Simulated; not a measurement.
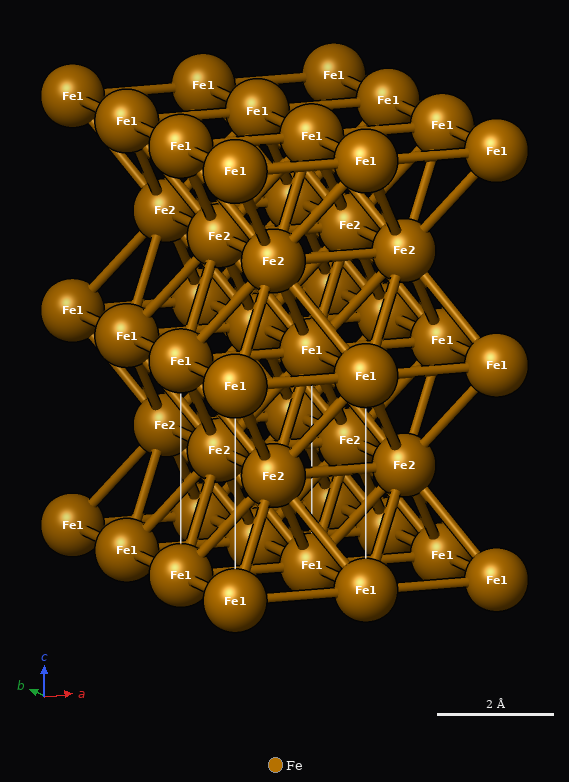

*The input geometry (ball-and-stick view of the cell of the calculation, repeated 2 × 3 × 2, seen slightly off an axis; atoms are numbered from 1 in the order of the input).*

Run report: Fe, single-point calculation

The run: single-point calculation of Fe (I4/mmm, 2 atoms in the cell). Method and program: DFT, RPBE, plane waves (420 eV) with PAW, scalar-relativistic, spin-polarised.

Figures and captions count atoms from 1; the log counts them from 0 in places.

### Input
```yaml
crystal:
  lattice:
    - [2.4395086673, 0.0, 0.0]
    - [0.0, 2.4395086673, 0.0]
    - [0.0, 0.0, 3.7710898814]
  atoms:
    - { symbol: Fe, position: [1.0, 0.0, 0.0], spin: 1.767 }
    - { symbol: Fe, position: [0.5, 0.5, 0.5], spin: -1.767 }
hamiltonian:
  xc: rpbe
  pseudopotentials:
    kind: paw
    paw:
      Fe: "pseudopotentials/Fe.paw"
basis:
  ecutwfc: 420
  fft_grid_basis: typed
kpoints:
  mp_grid: { grid: [21, 21, 14], shift: [0, 0, 0] }
magnetization:
  spin_polarized: true
scf:
  occupations: { method: fermi_dirac, width: 0.05 }
output:
  write_density: true
  write_potential: true
  elf: true
  volumetric_format: npy
```

Machine: 2 threads of Arm Neoverse V1, 24 GiB of memory available, shared host.

Command:
```bash
dft run input.yaml --threads 2 --pin off --max-ram 5120MiB --backend cpu --events-out ev --progress --plain --runs-dir out
```

### Log
```
Engine: dft, aarch64-unknown-linux-gnu
Pseudopotentials: kind: paw
Pseudopotential: Fe, paw, valence charge 16, recommended cutoff 420 eV (normal), [file]
Functional definition: RPBE
  parameter kappa = 0.804
  parameter beta = 0.06672455060314922
  exchange = rpbe_x(kappa = kappa, mu = beta*pi^2/3)
  correlation = pbe_c(beta = beta)
Crystal: 2 atoms, lattice volume = 22.443 Å³
Basis set: ecut = 420 eV, 421 PW (Γ)
Bands: 22, of which v1, the nominal top of the filled ones, is band 16 counted from 1 (15 counted from 0)
Symmetry: 16 space group operations
Space group: P4/mmm (ITA 123), of the structure as read, at distance tolerance 2.8e-5 Å
Magnetic group: BNS 123.350 (UNI 1010), of the structure as read, at distance tolerance 2.8e-5 Å
k-points: 528 of 6174
Non-local potential: Fe, projectors of the file, l = 0: 3, l = 1: 2, l = 2: 3, l = 3: 1
PAW form: soft (Blöchl's): semilocal exchange-correlation on the pseudo side does not see the compensation charge
PAW frozen core: Fe, regenerated for the run's functional, and the local potential with it (the file was generated under x = pbe(κ = 0.804, μ = 0.2195149727645171), c = pbe(β = 0.06672455060314922))
PAW one-centre angular grid: Fe, 590 points (default); XC on 64 Gauss nodes
Initial density: superposition of atomic densities (chi_scale 0.1, normalization cell)
Starting moments: Σ|m| = 3.534 μB on 2 of 2 sites
Starting magnetic order: antiferromagnet; a translation exchanges its spin sublattices: spin-degenerate at every k-point
Initial wavefunctions: pseudopotential atomic-orbital guess
Functional: x = rpbe, c = pbe(β = 0.06672455060314922)
the translation (0.5, 0.5, 0.5) carries every atom to within crystal.symmetry.tolerance of an atom of its element with the starting moment reversed, but both spin channels are solved: the dense FFT box has an odd point count along it
SCF iter   1: F=—  HF=-8970.651504 eV  |F-HF|=—  |Δ(HF+E_count)|=         —  Δρ=7.74e-2 (↑7.74e-2 ↓7.74e-2)  dr2=3.24e0  dr2_m=1.08e-1  M=0.000 μB ∫|m|=3.173 μB  β_m=0.30  ethr=3.10e-3  ⟨swp⟩=4.6  Hψ=87303  notcnv=0
Mixer restart at iter 1: flushing history
preconditioner: auto → none  [metal: Δε(μ)=0.001 eV  Ē_g=7.243 eV  σ=0.050 eV  W_gap=0.00  n_scr=6 (ndim 8)  ℏωp=31.4 eV  f_vac=0.000  D(μ)=2.25/eV (n_scr^D=36)  sad-step TF]
SCF iter   2: F=—  HF=-8969.465332 eV  |F-HF|=—  |Δ(HF+E_count)|=    1.19e0  Δρ=3.48e-2 (↑3.48e-2 ↓3.48e-2)  dr2=4.02e-1  dr2_m=1.26e-1  M=0.000 μB ∫|m|=3.530 μB  β_m=0.37  ethr=3.10e-3  ⟨swp⟩=2.7  Hψ=46114  notcnv=0  defer=72
SCF iter   3: F=—  HF=-8969.769114 eV  |F-HF|=—  |Δ(HF+E_count)|=   3.04e-1  Δρ=2.40e-2 (↑2.40e-2 ↓2.40e-2)  dr2=1.31e-2  dr2_m=1.08e-1  M=-0.000 μB ∫|m|=3.695 μB  β_m=0.67  ethr=1.25e-3  ⟨swp⟩=2.5  Hψ=35821  notcnv=0  defer=72
SCF iter   4: F=—  HF=-8970.228763 eV  |F-HF|=—  |Δ(HF+E_count)|=   4.60e-1  Δρ=1.29e-2 (↑1.29e-2 ↓1.29e-2)  dr2=3.62e-2  dr2_m=2.04e-2  M=0.000 μB ∫|m|=3.702 μB  β_m=0.83  ethr=4.08e-5  ⟨swp⟩=2.9  Hψ=52115  notcnv=0  defer=72
SCF iter   5: F=—  HF=-8970.306758 eV  |F-HF|=—  |Δ(HF+E_count)|=   7.80e-2  Δρ=1.34e-3 (↑1.34e-3 ↓1.23e-3)  dr2=3.64e-4  dr2_m=1.78e-4  M=-0.000 μB ∫|m|=3.647 μB  β_m=0.87  ethr=4.08e-5  ⟨swp⟩=2.7  Hψ=49964  notcnv=0  defer=46
SCF iter   6: F=—  HF=-8970.308173 eV  |F-HF|=—  |Δ(HF+E_count)|=   1.42e-3  Δρ=6.31e-4 (↑6.31e-4 ↓4.19e-4)  dr2=2.33e-4  dr2_m=4.07e-6  M=0.001 μB ∫|m|=3.649 μB  β_m=0.65  ethr=1.14e-6  ⟨swp⟩=2.4  Hψ=38516  notcnv=0  defer=38
SCF iter   7: F=—  HF=-8970.308170 eV  |F-HF|=—  |Δ(HF+E_count)|=   2.93e-6  Δρ=4.21e-4 (↑1.30e-4 ↓4.21e-4)  dr2=6.28e-5  dr2_m=4.99e-6  M=-0.001 μB ∫|m|=3.649 μB  β_m=0.50  ethr=7.27e-7  ⟨swp⟩=2.0  Hψ=30117  notcnv=0  defer=38
SCF iter   8: F=—  HF=-8970.308167 eV  |F-HF|=—  |Δ(HF+E_count)|=   2.68e-6  Δρ=1.58e-4 (↑2.67e-5 ↓1.58e-4)  dr2=5.24e-6  dr2_m=1.37e-6  M=-0.000 μB ∫|m|=3.649 μB  β_m=0.75  ethr=1.96e-7  ⟨swp⟩=1.1  Hψ=23313  notcnv=0  defer=38
SCF iter   9: F=—  HF=-8970.308167 eV  |F-HF|=—  |Δ(HF+E_count)|=   2.48e-7  Δρ=4.56e-5 (↑2.99e-5 ↓4.56e-5)  dr2=6.36e-7  dr2_m=1.06e-7  M=-0.000 μB ∫|m|=3.649 μB  β_m=0.85  ethr=1.64e-8  ⟨swp⟩=1.4  Hψ=24195  notcnv=0  defer=38
SCF iter  10: F=—  HF=-8970.308167 eV  |F-HF|=—  |Δ(HF+E_count)|=   7.15e-8  Δρ=1.10e-5 (↑1.10e-5 ↓5.71e-6)  dr2=3.80e-8  dr2_m=2.86e-9  M=-0.000 μB ∫|m|=3.649 μB  β_m=0.77  ethr=1.99e-9  ⟨swp⟩=2.0  Hψ=28240  notcnv=0  defer=38
SCF iter  11: F=-8970.308167 eV  HF=-8970.308167 eV  |F-HF|=1.52e-8  |Δ(HF+E_count)|=   3.53e-9  Δρ=5.98e-6 (↑5.98e-6 ↓3.12e-6)  dr2=1.66e-8  dr2_m=6.97e-10  M=-0.000 μB ∫|m|=3.649 μB  ethr=1.19e-10  ⟨swp⟩=1.2  Hψ=58217  notcnv=0
SCF 1 converged in 11 iterations: F = -8970.308167 eV  dr2 = 1.66e-8
  greatest PAW one-centre occupation: 1.000 electrons in one spin orbital (limit 2), on the Fe atom at site 1 (counted from 0), in its partial waves of l = 0
```

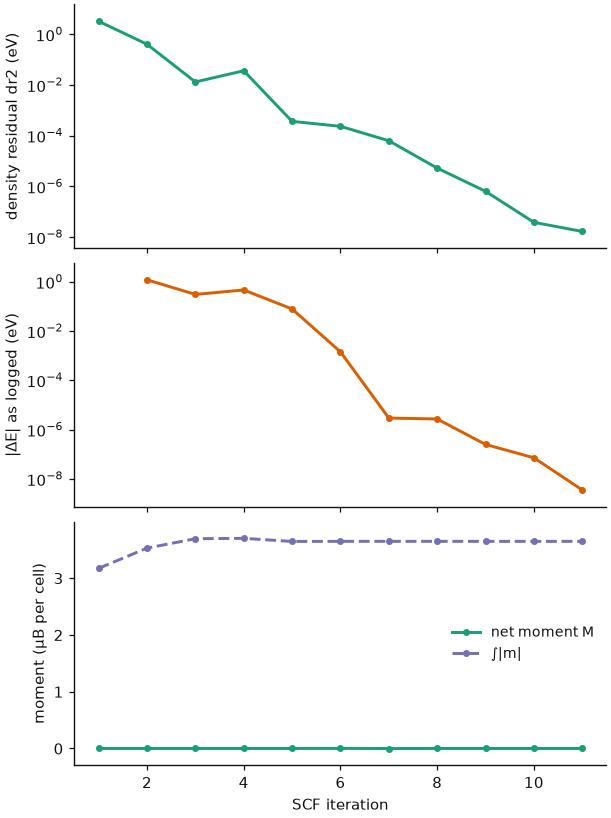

*Convergence of the self-consistent field: density residual dr2, size of the energy change and magnetic moment against the SCF iteration.*

The residual comes down, with one marked jump up, by a factor of about 3, at step 4. The net moment stays at 0.0 μB per cell.

```
SCF converged after 11 iterations
Magnetization: -0.0000 μB (16.0000 up, 16.0000 down)
Absolute magnetization: 3.6489 μB (∫|ρ↑−ρ↓|, with the PAW one-centre terms)
Spin contamination: 1.4063 ħ² per cell (⟨S²⟩ above its minimum at these occupations)
Per-site moments (μB) at R_I (Å): [(1.7554190293678862, 1.0062973252612502), (-1.755441344774193, 1.0062973252612502)]
Free energy (F): -8970.308167 eV
Harris-Foulkes:  -8970.308167 eV  (|F-HF|=1.52e-8)
Internal energy: -8970.288478 eV  (E = F + TS)
E sigma→0 (E₀):  -8970.298323 eV
Entropy (-TS):   -0.019689 eV (-9.844 meV/atom)
Fermi energy:    19.209982 eV
--- Per-component energies (eV) ---
  E_band       = -416.874767
  E_kinetic    = 701.715123
  E_local      = -4091.909626  (includes V_loc(G=0)·N_el)
  E_nonlocal   = 431.399875
  E_hartree    = 1719.753294
  E_xc         = -236.706029
  E_vxc        = -304.448556  (∫ρ·V_xc dr)
  E_paw        = -2739.641935  (= ΣΔE_a)
  E_vpaw       = -593.132913  (= ΣTr[D̂ρ^β])
  E_aug_tail   = 0.001580  (compensation charges beyond the density's cutoff)
  E_ewald      = -4754.804522
  E_core_change = -0.096238  (= ΣΔE_core)
  E_smearing   = -0.019689  (= −TS)
  E_closure    = 0.000000  (closes the sum)
  Σ components = -8970.308167   (vs F -8970.308167, Δ=0.00e0)
--- Band table (eV; the first three rows and the last of 1056) ---
  k-point 0 ↑: bands = ["-69.1763", "-67.1710", "-35.1781", "-34.9673", "-34.9673", "-33.1416", "-32.9959", "-32.9959", "10.4005", "14.3479", "15.1367", "17.1709", "17.4151", "17.4151", "18.2806", "18.5510", "20.4087", "20.4087", "20.4393", "20.8962", "28.2246", "35.3838"]
  k-point 1 ↑: bands = ["-69.1763", "-67.1711", "-35.1774", "-34.9673", "-34.9673", "-33.1427", "-32.9960", "-32.9960", "10.4606", "14.3506", "15.1539", "17.1484", "17.4308", "17.4308", "18.2822", "18.5073", "20.2234", "20.3781", "20.3781", "20.8940", "28.5520", "35.4803"]
  k-point 2 ↑: bands = ["-69.1762", "-67.1712", "-35.1753", "-34.9670", "-34.9670", "-33.1458", "-32.9963", "-32.9963", "10.6399", "14.3503", "15.2043", "17.0833", "17.4763", "17.4763", "18.2867", "18.3645", "19.7010", "20.2911", "20.2911", "20.8880", "29.4291", "35.7654"]
  k-point 527 ↓: bands = ["-69.1027", "-67.0948", "-35.2305", "-35.2303", "-35.0996", "-33.2835", "-33.2835", "-33.0953", "14.5647", "15.9232", "15.9443", "16.1979", "17.3535", "17.4020", "17.8809", "19.5455", "19.6961", "20.9095", "27.3567", "27.3941", "27.7118", "27.8118"]
```

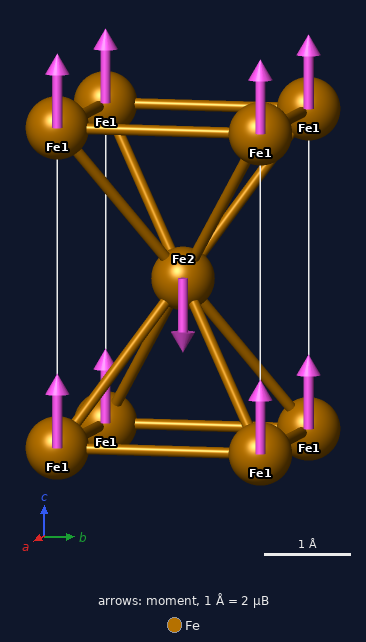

*Magnetic moments of the sites as pink arrows (ball-and-stick view of the cell of the calculation, seen slightly off an axis; atoms are numbered from 1 in the order of the input); small moments hardly show. The run is collinear, so the axis drawn is arbitrary.*

Site moments: Fe2 (−1.76 μB); Fe1 (1.76 μB). They are counted near the atoms and needn't add up to the moment of the cell.

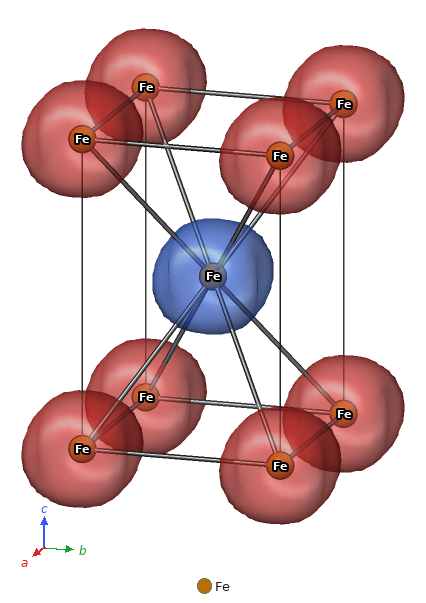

*Isosurfaces of the magnetisation density (up minus down) at +0.3 (red) and −0.3 e/Å³ (blue), seen slightly off an axis. Sticks mark near contacts. The outline is the cell set on symmetry axes of the magnetic structure.*

The cell of the calculation (2 atoms) carries 0.0 μB net. The fields are those of the smooth PAW valence density.

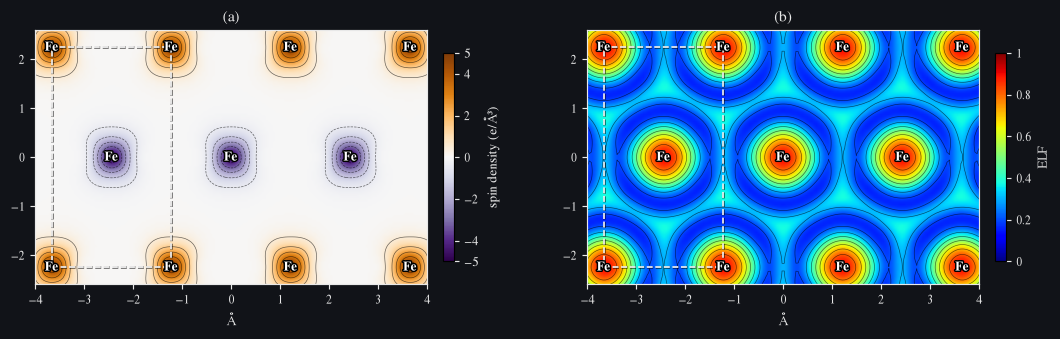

*(a) spin density; (b) ELF on the (101) plane of the conventional cell of the magnetic structure.*

The plane passes through Fe nuclei. Fe–Fe (2.44 Å): the ELF is about 0.30 at the midpoint; no localised pair between them. Fe–Fe (2.56 Å): the ELF is about 0.30 at the midpoint; no localised pair between them. The strong features right at Fe lie inside the PAW spheres (semicore, d or f shells) and say nothing about bonding. The cell of the calculation (2 atoms) carries 0.0 μB net.

### Key numbers

- outcome: converged
- space group (tolerance 0.01 Å): I4/mmm (139)
- electrons treated: 32
- free energy: −8970.3082 eV
- Fermi energy: 19.210 eV
- net moment of the cell: 0.00 μB
- integrated absolute moment: 3.65 μB
- wall time: 31 s (CPU time 59 s)
- peak memory: 0.65 GiB
